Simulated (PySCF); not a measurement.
**C₇H₁₅NOSi (SMILES C=CO[SiH2]N1CCC[C@H]1C): density, localisation and related maps**

The calculation's input:

```
{"job": {"kind": "uv", "xc": "B3LYP", "basis": "def2-SVPD", "ip": true}, "charge": 0, "multiplicity": 1}
C      4.289495     0.636423     0.370451
C      3.209420     1.206677     0.914530
O      1.922952     0.907349     0.668589
Si     1.312027    -0.177059    -0.482491
N     -0.396350    -0.081326    -0.475677
C     -1.084444     1.126241    -0.929858
C     -2.213341     1.305956     0.077285
C     -2.605401    -0.135945     0.363734
C     -1.265574    -0.880517     0.405523
C     -1.370970    -2.333883    -0.024786
H      5.282612     0.980559     0.662298
H      4.227443    -0.170588    -0.364788
H      3.307810     2.011451     1.652874
H      1.734863    -1.557372    -0.115905
H      1.863876     0.239944    -1.802928
H     -0.407511     1.995518    -0.958714
H     -1.494796     0.997612    -1.950482
H     -1.824894     1.785909     0.990253
H     -3.040729     1.920867    -0.306408
H     -3.182041    -0.268026     1.290805
H     -3.217195    -0.529511    -0.466261
H     -0.881015    -0.849541     1.444137
H     -0.397040    -2.842556     0.031288
H     -1.729874    -2.398057    -1.063832
H     -2.072608    -2.882344     0.623557
```

Launched as:

```sh
OMP_NUM_THREADS=1 python probes_run.py task.json out
```

Geometry: PBE0-D3(BJ)/def2-SVP.

Level of theory: PySCF, B3LYP/def2-SVPD, SCF density, gas phase.

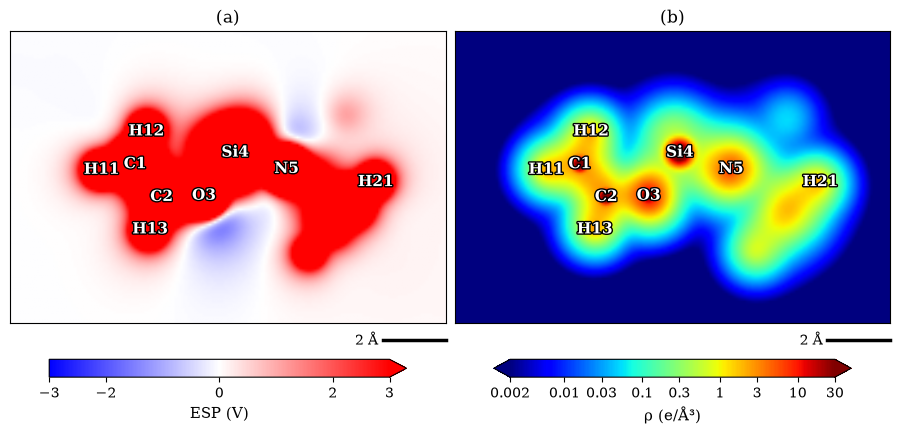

Figure 1. (a) electrostatic potential; (b) electron density on the plane of atoms C1, C2 and H13.

> What does the map show?

The plane passes through C, O, Si, N and H nuclei.
C–C (1.34 Å): the density is about 2.3 e/Å³ at the midpoint.
C–O (1.34 Å): ρ is about 2.4 e/Å³ halfway.
Si–O (1.70 Å): the density is about 1 e/Å³ at the midpoint.
Si–N (1.71 Å): ρ is about 1.1 e/Å³ halfway.
C–H (1.09 Å): ρ at the midpoint is about 1.9 e/Å³.
In this plane, outside the dense part of the molecule, the potential is most negative (−1.5 V) near O3.

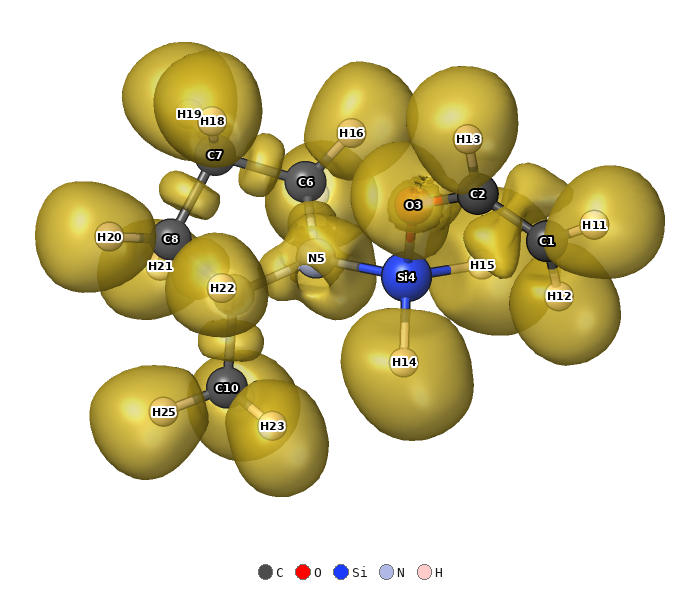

Figure 2. Isosurface of the ELF at 0.75 (yellow), seen at a tilt. Core shells and regions of very low density are left out.

> Where are the electrons localised?

The surface consists of five regions between bonded C–C atoms (shared pairs), 15 regions around hydrogen nuclei, one region on N in which the atom's valence shell and bonds are merged and one region on O in which the atom's valence shell and bonds are merged. Profiles from the grid: C–C (1.34 Å): the ELF peaks at about 0.95 between the atoms (a short, multiple covalent bond). C–O (1.34 Å): the ELF peaks at about 0.90 between the atoms; a polar covalent bond.

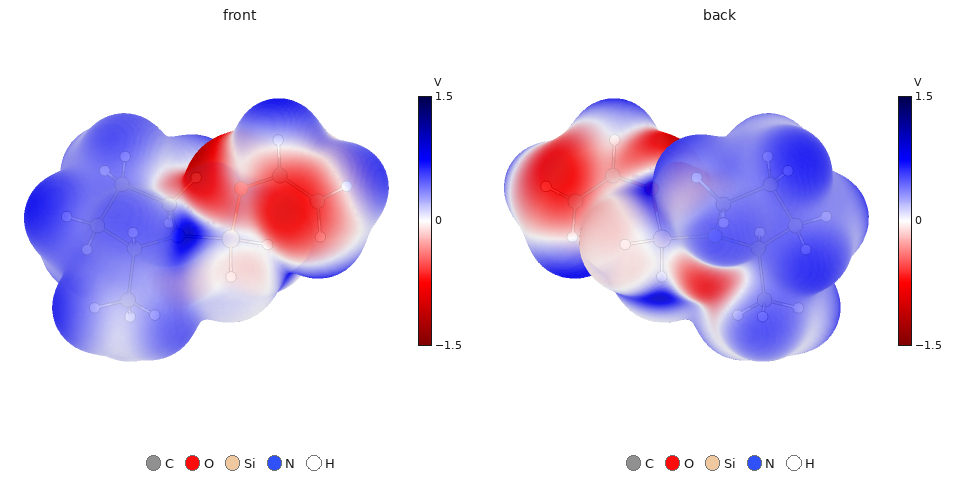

Figure 3. The electrostatic potential painted on the density surface at 0.002 e/bohr³, seen from the front and from behind; the colour scale runs from red (negative) to blue (positive).

> Which sites attract a positive test charge, and which a negative one?

A positive charge is drawn to the negative regions and a negative charge to the positive ones. The most negative region (about −1.0 V) lies over O3, the most positive (about +0.8 V) over Si4. O3 is a likely acceptor of a hydrogen bond.

The TDDFT B3LYP/def2-SVPD run behind this (25 atoms in its input) took 5.9 min (wall time) on one thread of Arm Neoverse V1, with a peak memory of 1.6 GiB. The host was shared with other jobs, which can slow a run.
